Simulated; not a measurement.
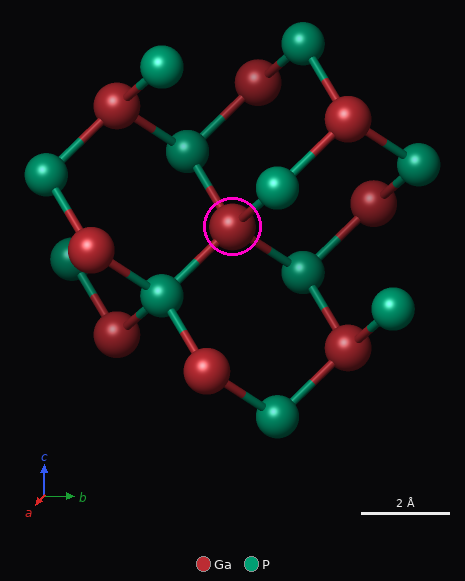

Perfect GaP. A ball-and-stick model of the atoms within 4.6 Å of one point, in a slice 5.0 Å thick across the line of sight, seen slightly off an axis.

The calculation used an electronic-structure code, DFT, PBEsol, PAW, plane waves. Settings: plane-wave cutoff 420 eV; k-point mesh 1 × 1 × 1; mesh shifted by (0.25, 0.25, 0.25); no spin polarisation. Fermi-Dirac smearing of 0.01 eV. A uniform background neutralises the charged cell. The axes drawn are those of the host's conventional cell.

A gallium atom is replaced by tungsten at the ringed place, in charge state −1. The supercell has 64 sites, and the atoms are relaxed at the host's cell.

> Predict the relaxed surroundings of the defect.

In the host the Ga atom has 4 P at 2.35 Å; the W atom ends with 4 P at 2.30 to 2.33 Å. Of the host's atoms, a phosphorus atom moves furthest from its site, by 0.07 Å.

The relaxed defect, seen from the same direction:

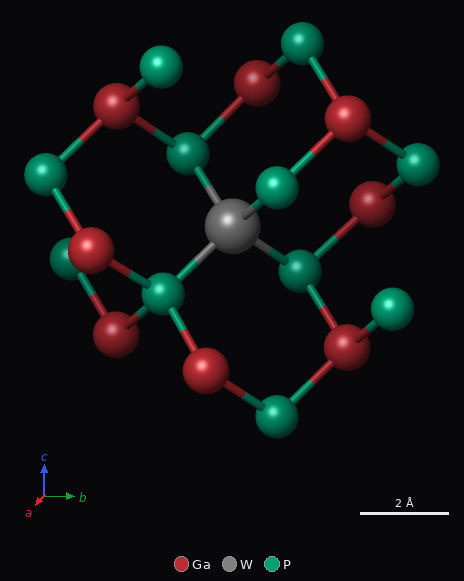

Limits of the set-up: the cell is charged, on a uniform background, and energies carry no finite-size correction.

The PBEsol relaxation behind this (64 atoms in its input) needed 5.9 s (wall time) on one NVIDIA GB300 GPU, with 8 threads of Arm Neoverse V2. Launch command: `dft run in.yaml --threads 8 --pin off --max-ram 118750MiB --runs-dir r --events-out ev --progress --plain --backend cuda --devices 0,`. The machine was shared, and the program was a development build.
